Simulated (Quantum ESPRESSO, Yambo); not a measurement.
## HfS2 (1T monolayer): G0W0 in Yambo against the screening cutoff

Aim: move the screening cutoff of a G0W0 run on HfS2 (1T monolayer) over a wide range.

Program: Yambo 5.3.0. Level of theory: PBE and many-body steps on it, plane waves. Results are calculated unless marked as measured.

### Step 1. Set-up

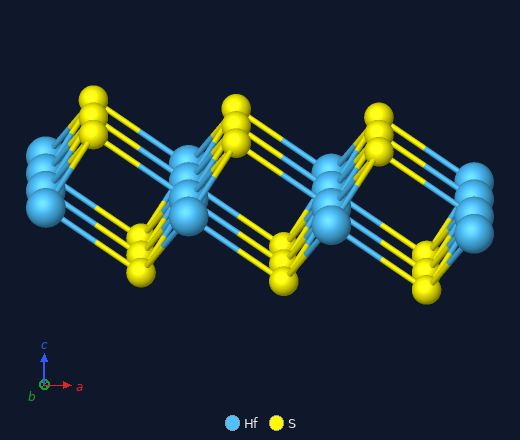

The starting structure, seen nearly edge on (hafnium blue, sulfur yellow). 3×3×1 cells are drawn. Some periodic images of atoms are drawn too.

The cell holds 3 atoms: 1 Hf and 2 S. Cell: a = 3.654 Å, b = 3.654 Å, c = 16.000 Å, α = 90.0°, β = 90.0°, γ = 120.0°. It derives from  ([{'formula': 'HfS2', 'spacegroup': 164, 'source': 'prototype of the bulk crystal'}]). Vacuum lies along c.

Structure file:

```cif
data_structure
_symmetry_space_group_name_H-M 'P 1'
_symmetry_Int_Tables_number 1
_cell_length_a 3.6538
_cell_length_b 3.6538
_cell_length_c 16.0000
_cell_angle_alpha 90.000
_cell_angle_beta 90.000
_cell_angle_gamma 120.000
_cell_volume 184.99
loop_
_atom_site_label
_atom_site_type_symbol
_atom_site_fract_x
_atom_site_fract_y
_atom_site_fract_z
_atom_site_occupancy
Hf1 Hf 0.00000 0.00000 0.50000 1
S2 S 0.33333 0.66667 0.59018 1
S3 S 0.66667 0.33333 0.40982 1
```

The structure was relaxed with PBE. The runs that relaxed it are not among those shown. Spin-orbit coupling is left out unless a step names it.

### Step 2. 1.25 Ha

This step: Yambo 5.3.0; G0W0 on PBE, plane waves, norm-conserving pseudopotentials.

Now the one-shot GW correction: screening in the RPA, then the self-energy of the levels asked for.

gw7.in

```
HF_and_locXC
gw0
dyson
ppa
em1d
rim_cut
rim_w
RandQpts= 3000000
RandGvec= 100 RL
CUTGeo= "slab z"
RandGvecW= 9 RL
EXXRLvcs= 50 Ry
VXCRLvcs= 200 Ry
Chimod= "HARTREE"
% BndsRnXp
 1 | 102 |
%
NGsBlkXp= 2.5 Ry
% LongDrXp
 1 | 1 | 0 |
%
% GbndRnge
 1 | 102 |
%
DysSolver= "n"
ExtendOut
PPAPntXp= 27.21138 eV
% QPkrange
 1 | 1 | 11 | 14 |
 4 | 4 | 11 | 14 |
%
```

Started as:

```bash
> OMP_NUM_THREADS=2 mpirun -n 4 yambo -F gw7.in -J gw7 -C gw7 > gw7.log
```

Log:

```text
 Yambo, version 5.3.0

 [02] CORE Variables Setup
 =========================

  [... cell, symmetries and grids as in the set-up ...]

  [02.05] Energies & Occupations
  ==============================

  [X] === General ===
  [X] Electronic Temperature                        :  0.000000  0.000000 [eV K]
  [X] Bosonic    Temperature                        :  0.000000  0.000000 [eV K]
  [X] Finite Temperature mode                       : no
  [X] El. density                                   :  0.12974E+24 [cm-3]
  [X] Fermi Level                                   : -1.511710 [eV]

  [X] === Gaps and Widths ===
  [X] Conduction Band Min                           :  1.346207 [eV]
  [X] Valence Band Max                              :  0.000000 [eV]
  [X] Filled Bands                                  :  12
  [X] Empty Bands                                   :    13   370
  [X] Direct Gap                                    :  2.102970 [eV]
  [X] Direct Gap localized at k                     :  1
  [X] Indirect Gap                                  :  1.346207 [eV]
  [X] Indirect Gap between kpts                     :   1   4
  [X] Last valence band width                       :  1.718068 [eV]
  [X] 1st conduction band width                     :  1.458940 [eV]

 [03] Transferred momenta grid and indexing
 ==========================================

 IBZ Q-points                                      :   7
 BZ  Q-points                                      :   36

 K/Q-points units:
 rlu = crystal or reduced units; cc = cartesian coordinates; iku = interal k-units

 Q [1]          [rlu]:  0.000000  0.000000  0.000000
 Q [2]          [rlu]: -0.14151E-18  0.16667       0.0000
 Q [3]          [rlu]: -0.28301E-18  0.33333       0.0000
 Q [4]          [rlu]:  0.42452E-18 -0.50000       0.0000
 Q [5]          [rlu]:  0.166667  0.166667  0.000000
 Q [6]          [rlu]:  0.166667  0.333333  0.000000
 Q [7]          [rlu]:  0.333333  0.333333  0.000000

 [04] Coloumb potential Random Integration (RIM)
 ===============================================

 Performing RIM of v_slab

  [04.01] RIM initialization
  ==========================

  * Diagonal components only detected *

  8 x (sBL volume)        :  0.044156 [a.u.]
  sBZ random points       :  3000000
  Points outside the sBZ  :  24000829
  RL volume               :  0.198702 [a.u.]
  Integrated volume       :  0.198695 [a.u.]

  [04.02] RIM integrals
  =====================

  Gamma point sphere radius             :  0.041121 [a.u.]
  Points outside the sphere             :  2398884
  [Int_sBZ(q=0) 1/q^2]*(Vol_sBZ)^(-1/3) =:  7.558993
                                 should be <:  7.795600

  Summary of Coulomb integrals for non-metallic bands |Q|[au] RIM/Bare

  Q [1] 0.100000E-4 0.969649 * Q [2] 0.175127 1.032482
  Q [5] 0.303329 1.033839 * Q [3] 0.350254 1.028961
  Q [6] 0.463343 1.019135 * Q [4] 0.525382 1.015247
  Q [7] 0.606659 1.011640
  Non-periodic chartesian directions : none
  Optical renormalization            :  30.23562 [au]
  Polarizability dimension           : length

 [05] Coloumb potential CutOffslab
 =================================

 Cut directionsZ
 Slab Cutoff:Z
 Symmetry test passed : yes

 [06] Dipoles
 ============

  [06.01] Setup: observables and procedures
  =========================================

  [WARNING] [x,Vnl] slows the Dipoles computation. To neglect it rename the ns.kb_pp file

 [07] Dynamic Dielectric Matrix (PPA)
 ====================================

 [WR./gw7//ndb.pp]---------------------------------------------------------------
  Brillouin Zone Q/K grids (IBZ/BZ)                :    7   36    7   36
  RL vectors                                       :   9475 [WF]
  Coulomb cutoff potential                         : slab z
  Electronic Temperature                           :  0.000000 [K]
  Bosonic    Temperature                           :  0.000000 [K]
  PPA    diel. fun.  energies                      : Perdew, Burke & Ernzerhof(X)+Perdew, Burke & Ernzerhof(C)
[...]
RL vectors in the sum                            :   9475
  [r,Vnl] included                                 : yes
  Field direction                                  :  0.707107E-5  0.707107E-5   0.00000
  BZ energy Double Grid                            : no
  BZ energy DbGd points                            : 0
  BZ Q point size factor                           : -1.000000
  X Optical Averaged directions                    : none

 [08] Local Exchange-Correlation + Non-Local Fock
 ================================================

 [VXC] Plane waves :   59669
 [EXS] Plane waves :   7491

 QP @ state[ 1 ] K range:  1  1
 QP @ state[ 1 ] b range:  11  14
 QP @ state[ 2 ] K range:   4   4
 QP @ state[ 2 ] b range:  11  14

 [xc] Functional : Perdew, Burke & Ernzerhof(X)+Perdew, Burke & Ernzerhof(C)
 [xc] LIBXC used to calculate xc functional
  PP Number of Atomic Species                      :  2
  NLCC RL compoments                               :   59669
  PP Number of Atomic Species                      :  2
  NLCC RL compoments                               :   59669

 [xc] E_xc :  -10.51335 [Ha]
      E_xc :  -21.02671 [Ry]

  Local XC kind (lXC) : Perdew, Burke & Ernzerhof(X)+Perdew, Burke & Ernzerhof(C)
  Non-Local XC kind (nlXC) : Hartree-Fock

  Corrections @ K [1] :  [eV]
 <11|nlXC|11> = -16.01754  0.13188E-16 <11|lXC|11> = -13.58853  0.47204E-16
 <12|nlXC|12> = -16.01755  0.13767E-16 <12|lXC|12> = -13.58853  0.23602E-16
 <13|nlXC|13> = -7.916907  0.11484E-17 <13|lXC|13> = -13.30466  0.56645E-15
 <14|nlXC|14> = -7.916899  0.29033E-17 <14|lXC|14> = -13.30466 -0.37763E-15

  Corrections @ K [4] :  [eV]
 <11|nlXC|11> = -15.80817  0.65561E-17 <11|lXC|11> = -12.60520  0.47204E-16
 <12|nlXC|12> = -16.18649 -0.10398E-17 <12|lXC|12> = -13.17701  0.18882E-15
 <13|nlXC|13> = -7.892183  0.31172E-17 <13|lXC|13> = -12.36421 -0.16521E-15
 <14|nlXC|14> = -7.924338  0.79638E-18 <14|lXC|14> = -14.58429 -0.18882E-15

 [09] Dyson equation: Newton solver
 ==================================

  [09.01] RIM-W interpolation
  ===========================

  [WARNING] RIM-W works only for 2D semiconductors with slab cutoff
  Found compatible q grid: 2D
  q_min[ 1 ]:  0.16667      0.38424E-11   0.0000     [rlu]
   0.166667  0.083333  0.000000 [iku]
  q_min[ 2 ]:  0.60819E-11  0.16667       0.0000     [rlu]
   0.60819E-11  0.16667       0.0000     [iku]
  G-vectors :   9
  G-vectors loaded:   63
  Number of interpolated frequencies:  2

  Evaluating coefficients q = 0
  Evaluating coefficients q = 0

  [09.02] RIM-W integrals
  =======================

  8 x (sBL volume)        :  0.044156 [a.u.]
  sBZ random points       :  3000000
  Points outside the sBZ  :  24000829
  RL volume               :  0.198702 [a.u.]
  Integrated volume       :  0.198695 [a.u.]

  [09.03] RIM integrals
  =====================

  Comparison between head Wc = W - v averages: < Wc > [au] RIM-W/RIM

   < -Wc [Q = 1] > 0.318234E-1 0.372370E-4 * < -Wc [Q = 2] > 0.004687 0.004502
   < -Wc [Q = 3] > 0.844481E-3 0.827975E-3 * < -Wc [Q = 4] > 0.290732E-3 0.287163E-3
   < -Wc [Q = 5] > 0.001229 0.001199 * < -Wc [Q = 6] > 0.407583E-3 0.402661E-3
   < -Wc [Q = 7] > 0.197241E-3 0.195528E-3

  Comparison between head Wc = W - v averages: < Wc > [au] RIM-W/RIM

   < -Wc [G = 1,G`=0] > 0.318234E-1 0.372370E-4 * < -Wc [G = 2,G`=0] >-0.002132 0.000000
   < -Wc [G = 3,G`=0] >-0.002132 0.000000 * < -Wc [G = 4,G`=0] > 0.501118E-4  0.00000
   < -Wc [G = 5,G`=0] > 0.500924E-4  0.00000 * < -Wc [G = 6,G`=0] > 0.116361E-3  0.00000
   < -Wc [G = 7,G`=0] > 0.116396E-3  0.00000 * < -Wc [G = 8,G`=0] >-0.335696E-4  0.00000
   < -Wc [G = 9,G`=0] >-0.335757E-4  0.00000

 [10] G0W0 (W PPA)
 =================

 [  GW  ] Bands range     :    1  102
 [GW/PPA] G damping       :  0.100000 [eV]

 QP @ state[ 1 ] K range:  1  1
 QP @ state[ 1 ] b range:  11  14
 QP @ state[ 2 ] K range:   4   4
 QP @ state[ 2 ] b range:  11  14

  Sc/G bands                                       :    1  102
  Sc/G damping                                     :  0.100000 ev
  Sc bands terminator                              : no
  Sx RL components                                 :   7491

  QP @ state[ 1 ] K range                          :  1  1
  QP @ state[ 1 ] b range                          :  11  14
  QP @ state[ 2 ] K range                          :   4   4
  QP @ state[ 2 ] b range                          :  11  14
  GF energies kind                                 : Perdew, Burke & Ernzerhof(X)+Perdew, Burke & Ernzerhof(C)
  GF WF`s kind                                     : Perdew, Burke & Ernzerhof(X)+Perdew, Burke & Ernzerhof(C)
  Xs energies kind                                 : Perdew, Burke & Ernzerhof(X)+Perdew, Burke & Ernzerhof(C)
  Xs WF`s kind                                     : Perdew, Burke & Ernzerhof(X)+Perdew, Burke & Ernzerhof(C)

 [14] Game Over & Game summary
```

It took 55 s on 4 MPI ranks of Arm Neoverse V1, shared host; peak memory 2.2 GiB; 5.6 min of CPU time.

This step gave:

* G0W0 gap on the points computed: 2.831 eV
* starting gap on the mesh: 1.346 eV
* k of the valence top: 0, 0, 0
* k of the conduction bottom: 0, -0.5, 0
* least direct G0W0 gap on the computed points: 3.853 eV
* Z at the valence top: 0.7765
* Z at the conduction bottom: 0.7817

The gap on the mesh goes from 1.35 eV to 2.83 eV, a correction of +1.48 eV.

### Step 3. 2 Ha

gw8.in, as its differences from gw7.in of step 2:

```diff
@@ -17,3 +17,3 @@
 %
-NGsBlkXp= 2.5 Ry
+NGsBlkXp= 4 Ry
 % LongDrXp
```

Started as:

```bash
> OMP_NUM_THREADS=2 mpirun -n 4 yambo -F gw8.in -J gw8 -C gw8 > gw8.log
```

Log:

```text
 Yambo, version 5.3.0

 [02] CORE Variables Setup
 =========================

  [... cell, symmetries and grids as in the set-up ...]

  [02.05] Energies & Occupations
  ==============================

  [X] === General ===
  [X] Electronic Temperature                        :  0.000000  0.000000 [eV K]
  [X] Bosonic    Temperature                        :  0.000000  0.000000 [eV K]
  [X] Finite Temperature mode                       : no
  [X] El. density                                   :  0.12974E+24 [cm-3]
  [X] Fermi Level                                   : -1.511710 [eV]

  [X] === Gaps and Widths ===
  [X] Conduction Band Min                           :  1.346207 [eV]
  [X] Valence Band Max                              :  0.000000 [eV]
  [X] Filled Bands                                  :  12
  [X] Empty Bands                                   :    13   370
  [X] Direct Gap                                    :  2.102970 [eV]
  [X] Direct Gap localized at k                     :  1
  [X] Indirect Gap                                  :  1.346207 [eV]
  [X] Indirect Gap between kpts                     :   1   4
  [X] Last valence band width                       :  1.718068 [eV]
  [X] 1st conduction band width                     :  1.458940 [eV]

 [03] Transferred momenta grid and indexing
 ==========================================

 IBZ Q-points                                      :   7
 BZ  Q-points                                      :   36

 K/Q-points units:
 rlu = crystal or reduced units; cc = cartesian coordinates; iku = interal k-units

 Q [1]          [rlu]:  0.000000  0.000000  0.000000
 Q [2]          [rlu]: -0.14151E-18  0.16667       0.0000
 Q [3]          [rlu]: -0.28301E-18  0.33333       0.0000
[...]
RL volume               :  0.198702 [a.u.]
  Integrated volume       :  0.198695 [a.u.]

  [09.03] RIM integrals
  =====================

  Comparison between head Wc = W - v averages: < Wc > [au] RIM-W/RIM

   < -Wc [Q = 1] > 0.316941E-1 0.368770E-4 * < -Wc [Q = 2] > 0.004676 0.004490
   < -Wc [Q = 3] > 0.842330E-3 0.825598E-3 * < -Wc [Q = 4] > 0.289285E-3 0.286196E-3
   < -Wc [Q = 5] > 0.001226 0.001196 * < -Wc [Q = 6] > 0.405930E-3 0.401183E-3
   < -Wc [Q = 7] > 0.195964E-3 0.194536E-3

  Comparison between head Wc = W - v averages: < Wc > [au] RIM-W/RIM

   < -Wc [G = 1,G`=0] > 0.316941E-1 0.368770E-4 * < -Wc [G = 2,G`=0] >-0.002129 0.000000
   < -Wc [G = 3,G`=0] >-0.002129 0.000000 * < -Wc [G = 4,G`=0] > 0.511032E-4  0.00000
   < -Wc [G = 5,G`=0] > 0.510830E-4  0.00000 * < -Wc [G = 6,G`=0] > 0.113829E-3  0.00000
   < -Wc [G = 7,G`=0] > 0.113865E-3  0.00000 * < -Wc [G = 8,G`=0] >-0.329175E-4  0.00000
   < -Wc [G = 9,G`=0] >-0.329238E-4  0.00000

 [10] G0W0 (W PPA)
 =================

 [  GW  ] Bands range     :    1  102
 [GW/PPA] G damping       :  0.100000 [eV]

 QP @ state[ 1 ] K range:  1  1
 QP @ state[ 1 ] b range:  11  14
 QP @ state[ 2 ] K range:   4   4
 QP @ state[ 2 ] b range:  11  14

  Sc/G bands                                       :    1  102
  Sc/G damping                                     :  0.100000 ev
  Sc bands terminator                              : no
  Sx RL components                                 :   7491

  QP @ state[ 1 ] K range                          :  1  1
  QP @ state[ 1 ] b range                          :  11  14
  QP @ state[ 2 ] K range                          :   4   4
  QP @ state[ 2 ] b range                          :  11  14
  GF energies kind                                 : Perdew, Burke & Ernzerhof(X)+Perdew, Burke & Ernzerhof(C)
  GF WF`s kind                                     : Perdew, Burke & Ernzerhof(X)+Perdew, Burke & Ernzerhof(C)
  Xs energies kind                                 : Perdew, Burke & Ernzerhof(X)+Perdew, Burke & Ernzerhof(C)
  Xs WF`s kind                                     : Perdew, Burke & Ernzerhof(X)+Perdew, Burke & Ernzerhof(C)

 [14] Game Over & Game summary
```

It took 62 s on 4 MPI ranks; peak memory 2.2 GiB; 6.4 min of CPU time.

Numbers from this step:

```yaml
g0w0_gap_on_the_points_computed: 2.904 eV
starting_gap_on_the_mesh: 1.346 eV
k_of_the_valence_top: 0, 0, 0
k_of_the_conduction_bottom: 0, -0.5, 0
least_direct_g0w0_gap_on_the_computed_points: 3.905 eV
z_at_the_valence_top: 0.7651
z_at_the_conduction_bottom: 0.7768
```

Against the run before, the gap moves by +0.074 eV.

(Part 1 of 2 ends here.)

[Paths, hosts, dates, memory and timing lines, banners, echoed tables and standing remarks are left out of the program output.]

[Logs are printed without paths, hosts, clocks, repeated set-up lines and the standing remarks that a program may print on its own settings, such as how far it seeks lower states.]

[Runs of the session that timed out or met a known fault of the program may be left out.]

[Hosts, paths, dates, database ids (printed as entryN), source tags and the programs' standing remarks are cut or masked in the printed files.]

[This study's Quantum ESPRESSO runs used version 7.5.]
